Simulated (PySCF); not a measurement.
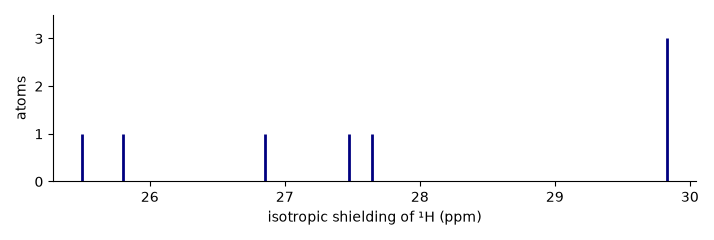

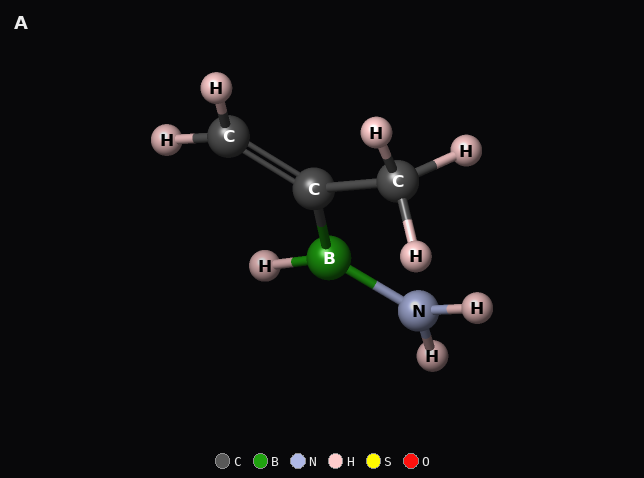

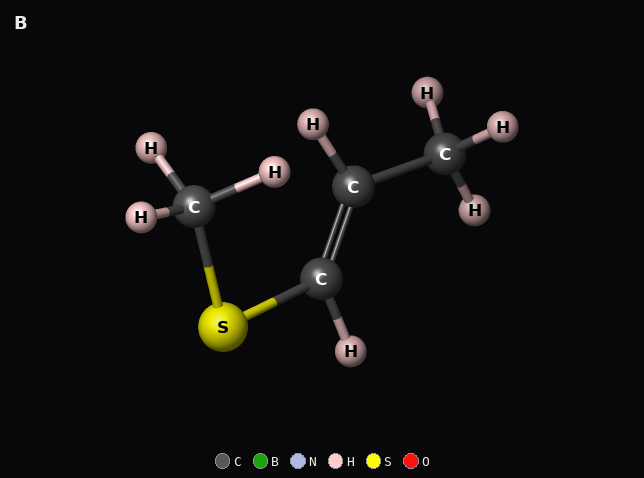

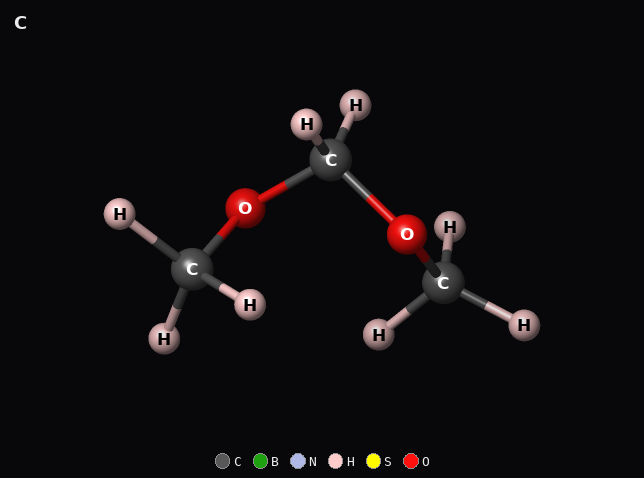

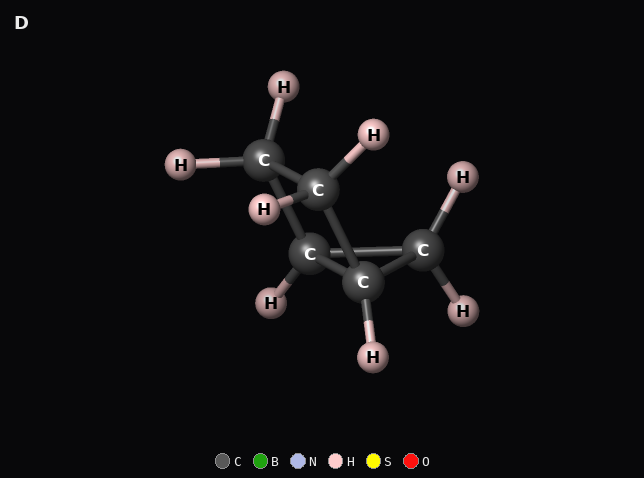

The sticks are computed shieldings of one of the molecules, for one fixed geometry (GFN2-xTB) with near-equal lines merged to their mean. Low shielding means a high chemical shift. Method: GIAO PBE0/pcSseg-1 NMR shielding, non-relativistic, gas phase (PySCF 2.14.0).

**Which molecule gives this pattern?**

A, `C=C(C)BN`. Its 8 H atoms give lines at 25.50, 25.80, 26.85, 27.48, 27.65, 29.83 (3 atoms) ppm.

The geometry is semi-empirical. Around B such bond lengths and angles can be off by a tenth of an ångström or more and by several degrees, and values that hang on the shape move with them.

Time and hardware: 4 timed runs behind this (PBE0/pcSseg-1 NMR shielding; inputs of 13 atoms) took 8.3 to 10 s of wall time each, on one thread (processor not recorded).
